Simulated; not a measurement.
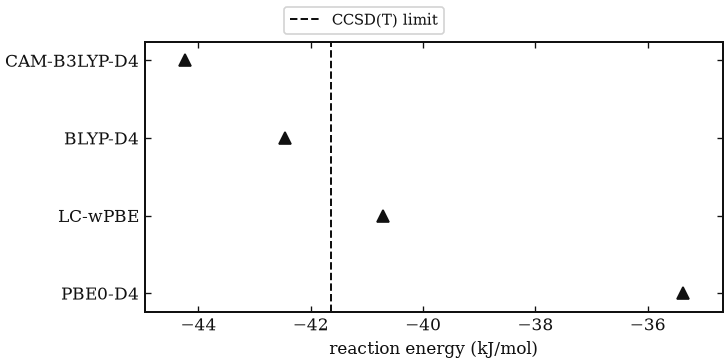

Electronic reaction energy of CH₃ClOZn ([OH][Zn][CH2]Cl) + CH₄O (CO) → CH₄O₂Zn (C[O][Zn][OH]) + CH₃Cl (CCl) (SMILES in brackets) at several levels (functionals in def2-TZVPP unless a basis is named), isolated molecules at PBE0-D4 triple-zeta geometries, minima by their frequencies, no zero-point or thermal terms. The line is frozen-core CCSD(T) at the basis limit (MP2 extrapolated from triple and quadruple zeta, plus CCSD(T) less MP2 in a smaller set). Choice of cores on heavy atoms: Zn/Cu 3s3p. No dispersion term is added to LC-wPBE.

What do zero-point energy and temperature add?

Zero-point change 0.5 kJ/mol; at 298.15 K and 1 bar the CCSD(T) limit plus thermal terms gives an enthalpy of reaction of −41.4 and a free energy of −38.2 kJ/mol (harmonic PBE0-D4 modes, ideal gas).

Give the values.

```
        level  kJ/mol  less CCSD(T) limit
 CAM-B3LYP-D4   −44.2                −2.6
      BLYP-D4   −42.5                −0.8
      LC-wPBE   −40.7                 0.9
      PBE0-D4   −35.4                 6.3
CCSD(T) limit   −41.6                 0.0
```

Note: no scalar relativity up to krypton; one conformer of each flexible molecule.
